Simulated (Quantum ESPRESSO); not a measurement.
# Band gap under strain: Zr₂CF₂ MXene monolayer

Runs of a Zr₂CF₂ MXene monolayer, by LDA in Quantum ESPRESSO; each point is a run of its own.

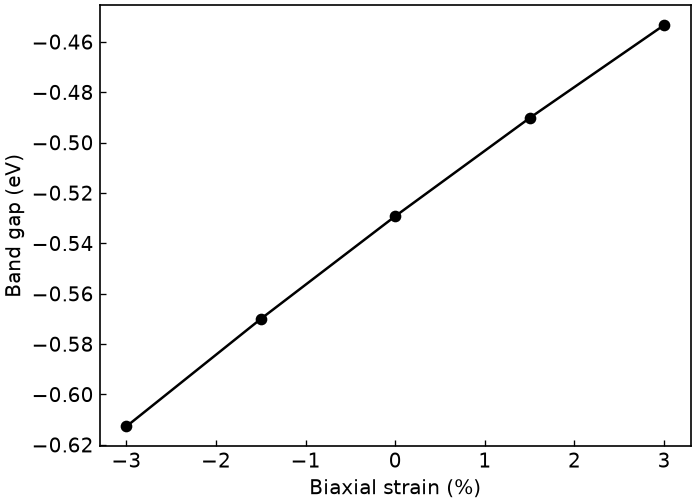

The gap is −0.53 eV in the starting cell, from which the strain counts, −0.61 eV at −3 % and −0.45 eV at +3 %. Among these cells the one at −1.5 % has the lowest energy, so the starting cell isn't quite the equilibrium of this functional. The gaps are taken between the mesh's k-points, so a finer mesh can make them a little smaller.

```
Biaxial strain (%)  Band gap (eV)
                −3         −0.613
              −1.5         −0.570
                 0         −0.529
               1.5         −0.490
                 3         −0.453
```

Values given without a source come from calculations.

Run time: 5.4 min on 2 MPI ranks of Arm Neoverse V2, shared host (Quantum ESPRESSO, whole script of 5 runs, LDA, Zr2CF2, k-mesh 12×12×1, cutoff 40 Ry).

[This study's Quantum ESPRESSO runs used version 7.5.]
